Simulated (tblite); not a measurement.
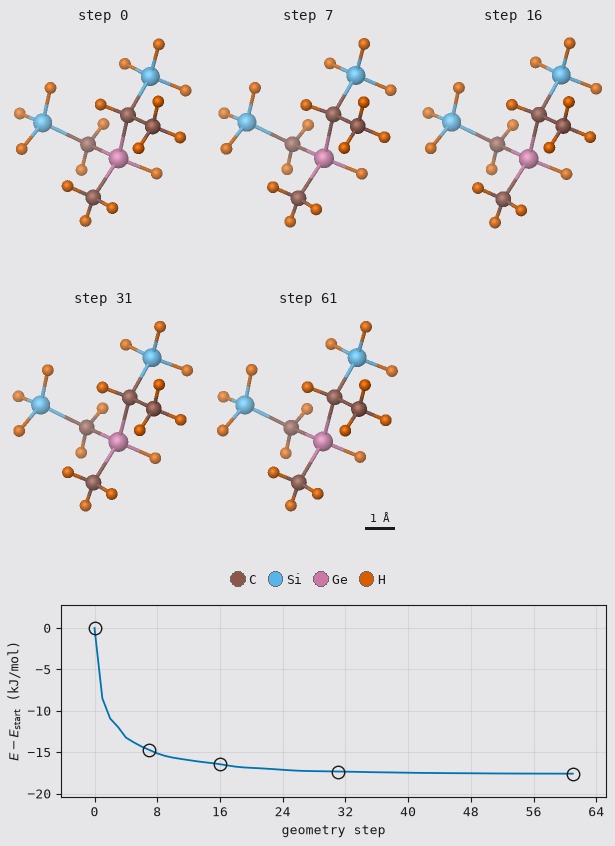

Frames of a relaxation of C4H16GeSi2, marked on the history of the run. A ball-and-stick model, seen from a free direction.

Theory: GFN2-xTB geometry optimisation, gas phase (tblite). 

What happens along the run?

After 61 geometry steps the energy has fallen by 17.6 kJ/mol. The atom that moves furthest after the best rigid fit is an H atom (0.18 Å). By element the largest moves are H 0.18 Å, Si 0.14 Å, C 0.09 Å, Ge 0.02 Å. Among the contacts that change: C–Ge 1.929 → 1.983 Å, C–Ge 1.954 → 1.997 Å, C–H 1.122 → 1.090 Å, C–Si 1.873 → 1.894 Å. Among the angles between lasting bonds that change: Ge–C–Si 110.2° → 113.8°, H–C–H 109.4° → 106.7°, Ge–C–H 109.1° → 111.5°. From step 0 to 7: an H atom moves most (0.06 Å), energy −14.7 kJ/mol. From step 7 to 16: an H atom moves most (0.06 Å), energy −1.72 kJ/mol. From step 16 to 31: an H atom moves most (0.07 Å), energy −0.88 kJ/mol. From step 31 to 61: an H atom moves most (0.06 Å), energy −0.26 kJ/mol.

| step | E − E(0), kJ/mol |
| --- | --- |
| 0 | 0.00 |
| 1 | -8.49 |
| 2 | -10.93 |
| 3 | -11.94 |
| 4 | -13.22 |
| 5 | -13.80 |
| 6 | -14.31 |
| 7 | -14.72 |
| 8 | -15.13 |
| 9 | -15.44 |
| 10 | -15.65 |
| 13 | -16.08 |
| 15 | -16.31 |
| 18 | -16.74 |
| 21 | -16.93 |
| 23 | -17.05 |
| 26 | -17.23 |
| 29 | -17.29 |
| 31 | -17.32 |
| 34 | -17.38 |
| 37 | -17.42 |
| 40 | -17.47 |
| 42 | -17.49 |
| 45 | -17.52 |
| 48 | -17.53 |
| 50 | -17.55 |
| 53 | -17.56 |
| 56 | -17.57 |
| 58 | -17.58 |
| 61 | -17.58 |

Run time: the GFN2-xTB geometry optimisation behind this (23 atoms in its input) needed 0.63 s of wall time on one thread of Arm Neoverse V1, with a peak memory of 0.18 GiB. The host was shared with other jobs.
